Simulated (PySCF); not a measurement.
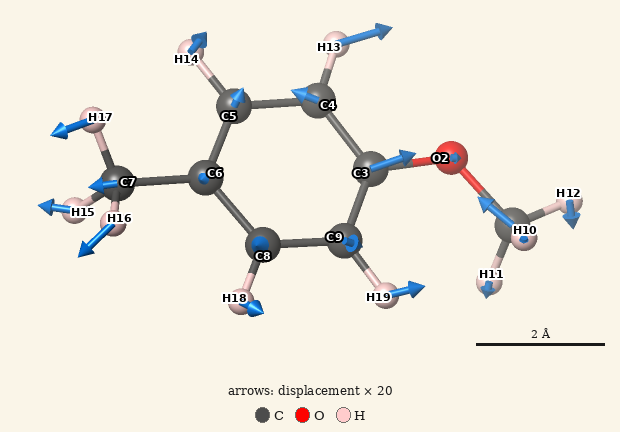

A relaxation of C₈H₁₀O. The starting structure is drawn; blue arrows show the displacements, 20 times their true length. The two geometries are superimposed by the best rigid fit.

A ball-and-stick model, seen at a tilt.

The start comes from GFN2-xTB. Its atoms were then displaced at random by about 0.01 Å.

Method: PySCF, PBE0-D3(BJ)/def2-SVP geometry optimisation, gas phase. 

Q: What did the optimiser do to the structure, and how much energy did it gain?

A: An H atom moves most after the best rigid fit: 0.049 Å. By element the largest moves are H 0.049 Å, C 0.039 Å, O 0.009 Å. Near-neighbour distances that change, for instance: C–O 1.439 → 1.398 Å, C–C 1.369 → 1.401 Å, C–H 1.060 → 1.092 Å, C–O 1.379 → 1.351 Å. Bond angles that change, for instance: C–C–H 123.5° → 118.3°, C–C–H 118.2° → 121.5°, H–C–H 111.7° → 108.7°. After 8 geometry steps the energy has fallen by 18.2 kJ/mol.

Cost: the PBE0-D3(BJ)/def2-SVP geometry optimisation behind this (19 atoms in its input) took 1.8 min of wall time on one thread of AMD EPYC 7B13, with a peak memory of 0.83 GiB. The host was shared with other jobs, which can slow a run.
